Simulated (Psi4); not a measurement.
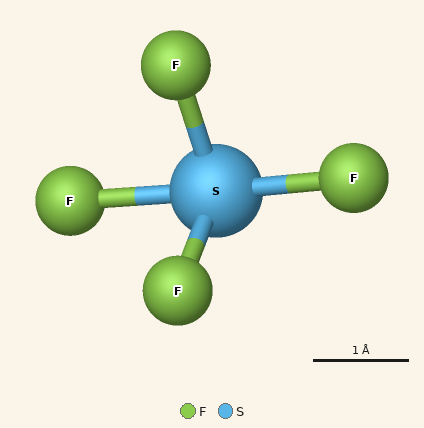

**Figure 1.** The input geometry (ball-and-stick view, seen at a tilt). Bond lengths as drawn: F–S 1.55 to 1.65 Å.

Energy and gradient calculation of SF4 (charge +1)

- system: SF4, charge +1, multiplicity 2
- method: HSE06/6-311+G**, UKS (Psi4 1.11)

The geometry is that of the parent species in another charge or spin state. The geometry comes from this level: PBE0-D4/def2-TZVP.

## The input (calc.in)
```
memory 1.6 GB

molecule mol {
  1 2
  F     -0.561200    -0.228000     1.172800
  S      0.064000    -0.357400    -0.243000
  F      1.536700    -0.462000     0.491400
  F     -1.440100    -0.077300    -0.858200
  F      0.400600     1.124600    -0.563100
  units angstrom
  symmetry c1
  no_reorient
  no_com
}

set basis 6-311+G**
set reference uks
set puream true
set e_convergence 1e-09
set d_convergence 1e-08
set scf_type pk
set dft_radial_points 99
set dft_spherical_points 590
set maxiter 100

result, w = gradient('hse06', return_wfn=True)
print_variables()
```

Command:
```bash
psi4 calc.in calc.out -n 1
```

## Log
```
Psi4 1.11 release

gradient() will perform analytic gradient computation.

   => Loading Basis Set <=

    Name: 6-311+G**
    Role: ORBITAL
    Keyword: BASIS

         ---------------------------------------------------------
                                   SCF
                              UKS Reference
                        1 Threads,   1525 MiB Core
         ---------------------------------------------------------

  ==> Geometry <==

    Molecular point group: c1
    Full point group: C1

    Geometry (in Angstrom), charge = 1, multiplicity = 2:

       Center              X                  Y                   Z               Mass
    ------------   -----------------  -----------------  -----------------  -----------------
         F           -0.561200000000    -0.228000000000     1.172800000000    18.998403162730
         S            0.064000000000    -0.357400000000    -0.243000000000    31.972071174400
         F            1.536700000000    -0.462000000000     0.491400000000    18.998403162730
         F           -1.440100000000    -0.077300000000    -0.858200000000    18.998403162730
         F            0.400600000000     1.124600000000    -0.563100000000    18.998403162730

  Running in c1 symmetry.

  Rotational constants: A =      0.22055  B =      0.13537  C =      0.10691 [cm^-1]
  Rotational constants: A =   6611.82887  B =   4058.34629  C =   3205.20899 [MHz]
  Nuclear repulsion =  298.719038940446751

  Charge       = 1
  Multiplicity = 2
  Electrons    = 51
  Nalpha       = 26
  Nbeta        = 25

  ==> Algorithm <==

  SCF Algorithm Type is PK.
  DIIS enabled.
  MOM disabled.
  Fractional occupation disabled.
  Guess Type is SAD.
  Energy threshold   = 1.00e-09
  Density threshold  = 1.00e-08
  Integral threshold = 1.00e-12

  ==> Primary Basis <==

  Basis Set: 6-311+G**
    Blend: 6-311+G**
    Number of shells: 54
    Number of basis functions: 118
    Number of Cartesian functions: 123
    Spherical Harmonics?: true
    Max angular momentum: 2

  ==> DFT Potential <==

   => LibXC <=

    Version 7.1.2

   => Composite Functional: HSE06 <=

    HSE06 Hyb-GGA Exchange-Correlation Functional

    Deriv               =              1
    GGA                 =           TRUE
    Meta                =          FALSE

    Exchange Hybrid     =           TRUE
    MP2 Hybrid          =          FALSE

   => Exchange Functionals <=

    1.0000   short-range part of the PBE (default w=0 gives PBEh) [omega = 0.1100]
    -0.2500   short-range part of the PBE (default w=0 gives PBEh) [omega = 0.1100]

   => Exact (HF) Exchange <=

    -0.2500            HF,LR [omega = 0.1100]
    0.2500               HF

   => Correlation Functionals <=

    1.0000   Perdew, Burke & Ernzerhof

   => LibXC Density Thresholds  <==

    XC_HYB_GGA_XC_HSE06:  1.00E-15

   => Molecular Quadrature <=

    Radial Scheme          =       TREUTLER
    Pruning Scheme         =           NONE
    Nuclear Scheme         =       TREUTLER

    Blocking Scheme        =         OCTREE
    BS radius alpha        =              1
    Pruning alpha          =              1
    Radial Points          =             99
    Spherical Points       =            590
    Total Points           =         283857
    Total Blocks           =           2131
    Max Points             =            256
    Max Functions          =            112
    Weights Tolerance      =       1.00E-15

  ==> Integral Setup <==

  Using in-core PK algorithm.
   Calculation information:
      Number of atoms:                   5
      Number of AO shells:              54
      Number of primitives:            101
      Number of atomic orbitals:       123
      Number of basis functions:       118

      Integral cutoff                 1.00e-12
      Number of threads:                 1

  Performing in-core PK
  Using 73952193 doubles for integral storage.
  We computed 914520 shell quartets total.
  Whereas there are 1103355 unique shell quartets.

  Computing range-separated integrals for PK
  We computed 914520 wK shell quartets total.
  Whereas there are 1103355 wK unique shell quartets.

  ==> DiskJK: Disk-Based J/K Matrices <==

    J tasked:                  Yes
    K tasked:                  Yes
    wK tasked:                 Yes
    Omega:               1.100E-01
    Memory [MiB]:             1029
    Schwarz Cutoff:          1E-12

  Cached 14.3% of DFT collocation blocks in 0.094 [GiB].

  Minimum eigenvalue in the overlap matrix is 1.0092159887E-03.
  Reciprocal condition number of the overlap matrix is 1.4241339417E-04.
    Using symmetric orthogonalization.

  ==> Pre-Iterations <==

  SCF Guess: Superposition of Atomic Densities via on-the-fly atomic UHF (no occupation information).

   -------------------------
    Irrep   Nso     Nmo
   -------------------------
     A        118     118
   -------------------------
    Total     118     118
   -------------------------

  ==> Iterations <==

                        Total Energy        Delta E     RMS |[F,P]|

   @UKS iter SAD:  -797.22561286804716   -7.97226e+02   0.00000e+00
   @UKS iter   1:  -796.44407927185603    7.81534e-01   6.45844e-03 DIIS/ADIIS
   @UKS iter   2:  -795.83528530268291    6.08794e-01   1.32822e-02 DIIS/ADIIS
   @UKS iter   3:  -796.65799977688812   -8.22714e-01   1.19074e-03 DIIS/ADIIS
   @UKS iter   4:  -796.65729206912454    7.07708e-04   1.30717e-03 DIIS/ADIIS
   @UKS iter   5:  -796.66466070338129   -7.36863e-03   1.22815e-04 DIIS/ADIIS
   @UKS iter   6:  -796.66477826284211   -1.17559e-04   5.35275e-05 DIIS
   @UKS iter   7:  -796.66480859821797   -3.03354e-05   1.61702e-05 DIIS
   @UKS iter   8:  -796.66481236162963   -3.76341e-06   7.36432e-06 DIIS
   @UKS iter   9:  -796.66481251181597   -1.50186e-07   6.35039e-06 DIIS
   @UKS iter  10:  -796.66481277062996   -2.58814e-07   6.08951e-07 DIIS
   @UKS iter  11:  -796.66481277467710   -4.04714e-09   1.36545e-07 DIIS
   @UKS iter  12:  -796.66481277497644   -2.99337e-10   5.92971e-08 DIIS
   @UKS iter  13:  -796.66481277500122   -2.47837e-11   6.58111e-08 DIIS
   @UKS iter  14:  -796.66481277503453   -3.33102e-11   1.01948e-08 DIIS
   @UKS iter  15:  -796.66481277502987    4.66116e-12   2.91436e-09 DIIS
  Energy and wave function converged.

  ==> Post-Iterations <==

   Electrons on quadrature grid:
      Nalpha   =   26.0000002911 ; deviation = 2.911e-07
      Nbeta    =   25.0000003117 ; deviation = 3.117e-07
      Ntotal   =   51.0000006028 ; deviation = 6.028e-07

   @Spin Contamination Metric:   1.106159902E-02
   @S^2 Expected:                7.500000000E-01
   @S^2 Observed:                7.610615990E-01
   @S   Expected:                5.000000000E-01
   @S   Observed:                5.000000000E-01

    Orbital Energies [Eh]
    ---------------------

    Alpha Occupied:

       1A    -89.662116     2A    -25.126113     3A    -25.126105
       4A    -25.123908     5A    -25.123898     6A     -8.608756
       7A     -6.544131     8A     -6.542587     9A     -6.542285
      10A     -1.678557    11A     -1.589551    12A     -1.578263
      13A     -1.546659    14A     -1.123252    15A     -0.946412
      16A     -0.927328    17A     -0.916055    18A     -0.827273
      19A     -0.819657    20A     -0.810729    21A     -0.770100
      22A     -0.764707    23A     -0.753548    24A     -0.731452
      25A     -0.725051    26A     -0.707759

    Alpha Virtual:

      27A     -0.405988    28A     -0.296132    29A     -0.280511
      30A     -0.168703    31A     -0.113944    32A     -0.112205
      33A     -0.106833    34A     -0.018639    35A     -0.017498
      36A     -0.009470    37A      0.008227    38A      0.011523
      39A      0.048569    40A      0.060463    41A      0.088610
      42A      0.093832    43A      0.104248    44A      0.107494
      45A      0.113289    46A      0.121543    47A      0.138942
      48A      0.145434    49A      0.192910    50A      0.228012
      51A      0.259568    52A      0.267633    53A      0.280008
      54A      0.285898    55A      0.384152    56A      0.518656
      57A      0.539744    58A      0.673682    59A      0.943896
      60A      0.970686    61A      0.997727    62A      1.001059
      63A      1.015459    64A      1.057083    65A      1.063237
      66A      1.095956    67A      1.134040    68A      1.165691
      69A      1.176743    70A      1.245881    71A      1.344170
      72A      1.360471    73A      1.459118    74A      1.663753
      75A      1.698173    76A      1.724021    77A      1.798886
      78A      3.384645    79A      3.387441    80A      3.406259
      81A      3.422086    82A      3.424481    83A      3.424485
      84A      3.430401    85A      3.436379    86A      3.436786
      87A      3.441919    88A      3.446076    89A      3.460845
      90A      3.487044    91A      3.488886    92A      3.502757
      93A      3.531784    94A      3.748358    95A      3.779610
      96A      3.851595    97A      3.921279    98A      5.900386
      99A      5.904079   100A      5.908164   101A      5.950123
     102A      5.963962   103A      5.970518   104A      5.992785
     105A      6.014793   106A      6.070644   107A      6.088746
     108A      6.127384   109A      6.178283   110A      7.578605
     111A     16.870682   112A     16.941301   113A     17.001768
     114A     66.515866   115A     66.516164   116A     66.539834
     117A     66.563972   118A    188.807759

    Beta Occupied:

       1A    -89.659144     2A    -25.125179     3A    -25.125172
       4A    -25.111899     5A    -25.111887     6A     -8.605097
       7A     -6.541669     8A     -6.541588     9A     -6.534595
      10A     -1.670642    11A     -1.587245    12A     -1.549078
      13A     -1.523357    14A     -1.100241    15A     -0.922109
      16A     -0.921503    17A     -0.889838    18A     -0.823225
      19A     -0.789824    20A     -0.774491    21A     -0.766544
      22A     -0.751091    23A     -0.743731    24A     -0.721952
      25A     -0.718614

    Beta Virtual:

      26A     -0.586294    27A     -0.380902    28A     -0.288567
      29A     -0.248127    30A     -0.163672    31A     -0.110605
      32A     -0.110510    33A     -0.104413    34A     -0.013692
      35A     -0.012893    36A     -0.006423    37A      0.009389
      38A      0.014608    39A      0.052274    40A      0.061434
      41A      0.090072    42A      0.096789    43A      0.105838
      44A      0.112550    45A      0.118345    46A      0.123344
      47A      0.141002    48A      0.145751    49A      0.195497
      50A      0.231966    51A      0.259009    52A      0.268481
      53A      0.290926    54A      0.312341    55A      0.387114
      56A      0.525549    57A      0.558242    58A      0.694930
      59A      0.946266    60A      0.974533    61A      1.004217
      62A      1.005564    63A      1.018826    64A      1.059967
      65A      1.082667    66A      1.120963    67A      1.137410
      68A      1.170029    69A      1.179056    70A      1.249852
      71A      1.360817    72A      1.372779    73A      1.461529
      74A      1.665215    75A      1.708008    76A      1.729665
      77A      1.811981    78A      3.394299    79A      3.401683
      80A      3.426666    81A      3.426890    82A      3.431262
      83A      3.432771    84A      3.442467    85A      3.453265
      86A      3.457951    87A      3.459467    88A      3.465893
      89A      3.466231    90A      3.501246    91A      3.509579
      92A      3.510693    93A      3.543801    94A      3.763406
      95A      3.799960    96A      3.868347    97A      3.926124
      98A      5.904756    99A      5.905896   100A      5.914348
     101A      5.956167   102A      5.969703   103A      6.016317
     104A      6.020048   105A      6.034751   106A      6.076261
     107A      6.092456   108A      6.128736   109A      6.185079
     110A      7.585949   111A     16.873638   112A     16.950895
     113A     17.001339   114A     66.516641   115A     66.525986
     116A     66.541192   117A     66.574390   118A    188.810751

    Final Occupation by Irrep:
              A
    DOCC [    25 ]
    SOCC [     1 ]
    NA   [    26 ]
    NB   [    25 ]

  @UKS Final Energy:  -796.66481277502987

   => Energetics <=

    Nuclear Repulsion Energy =            298.7190389404467510
    One-Electron Energy =               -1683.8163258078893705
    Two-Electron Energy =                 639.7320125303911027
    DFT Exchange-Correlation Energy =     -51.2995384379784483
    Empirical Dispersion Energy =           0.0000000000000000
    VV10 Nonlocal Energy =                  0.0000000000000000
    Total Energy =                       -796.6648127750298727

  UHF NO Occupations:
  HONO-2 :   24  A 1.9988562
  HONO-1 :   25  A 1.9958428
  HONO-0 :   26  A 1.0000000
  LUNO+0 :   27  A 0.0041572
  LUNO+1 :   28  A 0.0011438
  LUNO+2 :   29  A 0.0000506
  LUNO+3 :   30  A 0.0000485

Computation Completed

Properties will be evaluated at   0.000000,   0.000000,   0.000000 [a0]

Properties computed using the SCF density matrix

 Multipole Moments:

 ------------------------------------------------------------------------------------
     Multipole            Electronic (a.u.)      Nuclear  (a.u.)        Total (a.u.)
 ------------------------------------------------------------------------------------

 L = 1.  Multiply by 2.5417464519 to convert [e a0] to [Debye]
 Dipole X            :         -0.7039873            0.8465973            0.1426100
 Dipole Y            :          3.9330837           -4.7294176           -0.7963339
 Dipole Z            :          2.6747203           -3.2161249           -0.5414046
 Magnitude           :                                                    0.9734497

 ------------------------------------------------------------------------------------

	total time  =        148 seconds =       2.47 minutes

         ------------------------------------------------------------
                                   SCF GRAD
         ------------------------------------------------------------

  ==> Geometry <==

    Molecular point group: c1
    Full point group: C1

    Geometry (in Angstrom), charge = 1, multiplicity = 2:

       Center              X                  Y                   Z               Mass
    ------------   -----------------  -----------------  -----------------  -----------------
         F           -0.561200000000    -0.228000000000     1.172800000000    18.998403162730
         S            0.064000000000    -0.357400000000    -0.243000000000    31.972071174400
         F            1.536700000000    -0.462000000000     0.491400000000    18.998403162730
         F           -1.440100000000    -0.077300000000    -0.858200000000    18.998403162730
         F            0.400600000000     1.124600000000    -0.563100000000    18.998403162730

  Nuclear repulsion =  298.719038940446751

  ==> Basis Set <==

  Basis Set: 6-311+G**
    Blend: 6-311+G**
    Number of shells: 54
    Number of basis functions: 118
    Number of Cartesian functions: 123
    Spherical Harmonics?: true
    Max angular momentum: 2

  ==> DirectJKGrad: Integral-Direct SCF Gradients <==

    Gradient:                    1
    J tasked:                  Yes
    K tasked:                  Yes
    wK tasked:                 Yes
    Omega:               1.100E-01
    Integrals threads:           1
    Schwarz Cutoff:          1E-12

  ==> DFT Potential <==

   => LibXC <=

    Version 7.1.2

   => Composite Functional: HSE06 <=

    HSE06 Hyb-GGA Exchange-Correlation Functional

    Deriv               =              1
    GGA                 =           TRUE
    Meta                =          FALSE

    Exchange Hybrid     =           TRUE
    MP2 Hybrid          =          FALSE

   => Exchange Functionals <=

    1.0000   short-range part of the PBE (default w=0 gives PBEh) [omega = 0.1100]
    -0.2500   short-range part of the PBE (default w=0 gives PBEh) [omega = 0.1100]

   => Exact (HF) Exchange <=

    -0.2500            HF,LR [omega = 0.1100]
    0.2500               HF

   => Correlation Functionals <=

    1.0000   Perdew, Burke & Ernzerhof

   => LibXC Density Thresholds  <==

    XC_HYB_GGA_XC_HSE06:  1.00E-15

   => Molecular Quadrature <=

    Radial Scheme          =       TREUTLER
    Pruning Scheme         =           NONE
    Nuclear Scheme         =       TREUTLER

    Blocking Scheme        =         OCTREE
    BS radius alpha        =              1
    Pruning alpha          =              1
    Radial Points          =             99
    Spherical Points       =            590
    Total Points           =         283857
    Total Blocks           =           2131
    Max Points             =            256
    Max Functions          =            112
    Weights Tolerance      =       1.00E-15

  -Total Gradient:
     Atom            X                  Y                   Z
    ------   -----------------  -----------------  -----------------
       1       -0.001095656587     0.014723828695     0.006601411966
       2        0.014695477305    -0.082049210078    -0.055782830428
       3        0.001907829889     0.027199581806     0.022242738259
       4       -0.011959941627     0.028996779672     0.015957597216
       5       -0.003567882067     0.011241058844     0.011057312331

	total time  =         41 seconds =       0.68 minutes

  Variable Map:
  ----------------------------------------------------------------------------
  "CURRENT ENERGY"              =>    -796.664812775030
  "CURRENT REFERENCE ENERGY"    =>    -796.664812775030
  "DD SOLVATION ENERGY"         =>       0.000000000000
  "DFT FUNCTIONAL TOTAL ENERGY" =>    -796.664812775030
  "DFT TOTAL ENERGY"            =>    -796.664812775030
  "DFT VV10 ENERGY"             =>       0.000000000000
  "DFT XC ENERGY"               =>     -51.299538437978
  "GRID ELECTRONS ALPHA"        =>      26.000000291121
  "GRID ELECTRONS BETA"         =>      25.000000311663
  "GRID ELECTRONS TOTAL"        =>      51.000000602784
  "NUCLEAR REPULSION ENERGY"    =>     298.719038940447
  "ONE-ELECTRON ENERGY"         =>   -1683.816325807889
  "PCM POLARIZATION ENERGY"     =>       0.000000000000
  "PE ENERGY"                   =>       0.000000000000
  "SCF ITERATION ENERGY"        =>    -796.664812775030
  "SCF ITERATIONS"              =>      15.000000000000
  "SCF TOTAL ENERGY"            =>    -796.664812775030
  "TWO-ELECTRON ENERGY"         =>     639.732012530391
  "XC GRID RADIAL POINTS"       =>      99.000000000000
  "XC GRID SPHERICAL POINTS"    =>     590.000000000000
  "XC GRID TOTAL POINTS"        =>  283857.000000000000

  Array Variable Map:
  ----------------------------------------------------------------------------
  "CURRENT DIPOLE"              =>       0.142609996942 ... -0.541404605592 1 by 3
  "CURRENT GRADIENT"            =>      -0.001095656587 ... 0.011057312331 5 by 3
  "DFT TOTAL GRADIENT"          =>      -0.001095656587 ... 0.011057312331 5 by 3
  "SCF DIPOLE"                  =>       0.142609996942 ... -0.541404605592 1 by 3
  "SCF TOTAL ENERGIES"          =>    -797.225612868047 ... -796.664812775030 1 by 16
  "SCF TOTAL GRADIENT"          =>      -0.001095656587 ... 0.011057312331 5 by 3

    Psi4 run time: 0:03:08.59
```

## Results in brief

| quantity | value |
| --- | --- |
| outcome | converged |
| total energy | −796.664813 hartree |
| basis functions | 118 |
| largest force | 5.158 eV/Å |
| ⟨S²⟩ | 0.761 |
| hardware | 1 thread of AMD EPYC 7571, 12 GiB of memory available, shared host |
| wall time | 3.2 min |
| peak memory | 0.87 GiB |
